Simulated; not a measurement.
The calculation's input:

```
crystal:
  periodic: [false, false, false]
  atoms:
    - {symbol: C, position_ang: [-1.752955, 1.170577, -1.068256]}
    - {symbol: C, position_ang: [-0.893040, 0.355271, -0.873569]}
    - {symbol: C, position_ang: [0.163210, -0.585022, -0.576858]}
    - {symbol: F, position_ang: [-0.323729, -1.892664, -0.542945]}
    - {symbol: Si, position_ang: [0.968199, -0.186040, 1.113120]}
    - {symbol: H, position_ang: [-2.518694, 1.886545, -1.253318]}
    - {symbol: H, position_ang: [0.925338, -0.543840, -1.364276]}
    - {symbol: H, position_ang: [-0.075859, -0.234078, 2.163068]}
    - {symbol: H, position_ang: [2.026230, -1.192405, 1.379522]}
    - {symbol: H, position_ang: [1.564299, 1.170356, 1.026411]}
basis:
  gaussian: {orbitals: def2-TZVPP}
hamiltonian: {xc: pbe0, dispersion: d4}
output: {orbitals: {seedname: orbitals}}
```

Run with:

```sh
dft run in.yaml --threads 4 --pin off --events-out ev --progress --plain --max-ram 10444MiB
```

Geometry: PBE0-D4/def2-TZVP.

Level of theory: RKS PBE0-D4/def2-TZVPP.

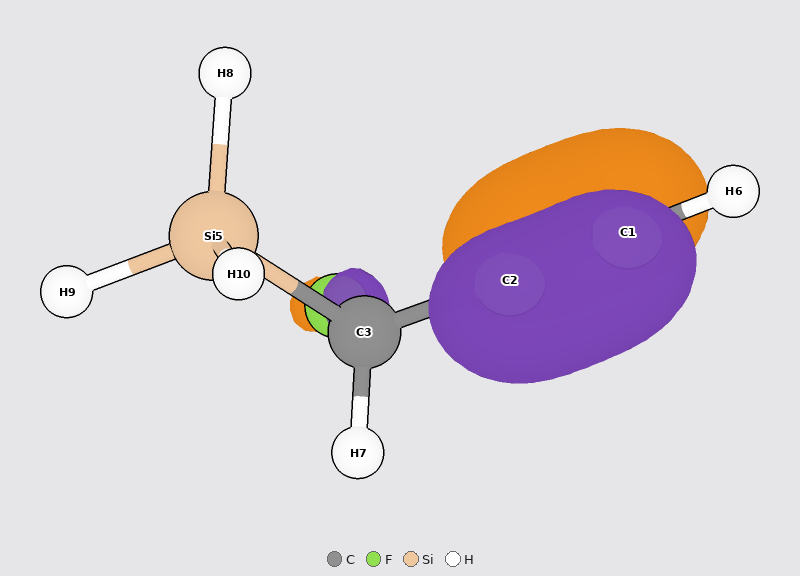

C3H5FSi (SMILES C#CC(F)[SiH3]). The HOMO−1 at ±0.2 Å⁻³ᐟ² (orange and purple are the two phases), seen at an oblique angle.

### Where does this orbital lie, and at what energy?

By Hirshfeld shares it lies mainly on C1 (about 45 %) and C2 (about 40 %); π-bonding across C1–C2. Its energy is −8.55 eV.

Run time: the PBE0-D4/def2-TZVPP single point behind this (10 atoms in its input) took 2.4 s of wall time on 4 threads of Arm Neoverse V1. The host was shared, so the time is rough. The program was a development build.
